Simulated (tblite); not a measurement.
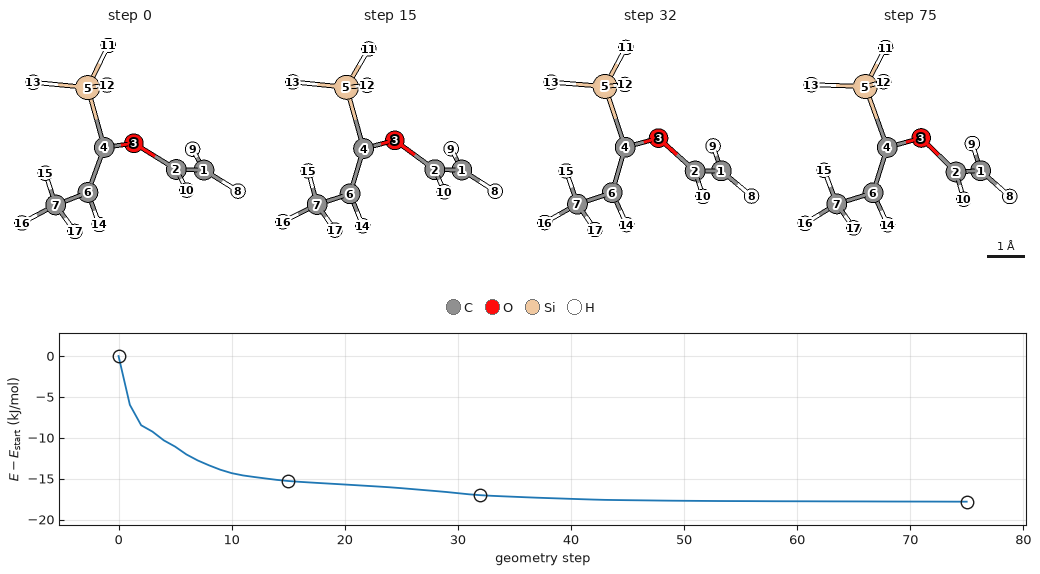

Frames of a relaxation of C5H10OSi, marked on the history of the run. The picture is a ball-and-stick view, seen from a free direction.

Computed with GFN2-xTB geometry optimisation, gas phase in tblite 0.8.0. 

> What happens along the run?

The energy falls by 17.8 kJ/mol in 75 geometry steps. O3 moves most after the best rigid fit: 0.34 Å. Largest moves by element: O 0.34 Å, H 0.31 Å, C 0.14 Å, Si 0.08 Å. Among the contacts that change: C4–Si5 1.850 → 1.894 Å, Si5–H11 1.491 → 1.459 Å, C4–C6 1.361 → 1.331 Å, O3–C4 1.407 → 1.381 Å. Among the angles between lasting bonds that change: O3–C4–Si5 114.1° → 108.7°, C4–C6–C7 128.8° → 124.3°, C4–Si5–H11 111.2° → 107.2°. Among other motions, groups turn about O3–C4 by about 25°. From step 0 to 15: H15 moves most (0.16 Å), energy −15.3 kJ/mol. From step 15 to 32: H8 moves most (0.19 Å), energy −1.74 kJ/mol. From step 32 to 75: H8 moves most (0.12 Å), energy −0.79 kJ/mol.

Cost: the GFN2-xTB geometry optimisation behind this (17 atoms in its input) needed 0.48 s on one thread of Arm Neoverse V1, with a peak memory of 0.18 GiB. The host was shared with other jobs.
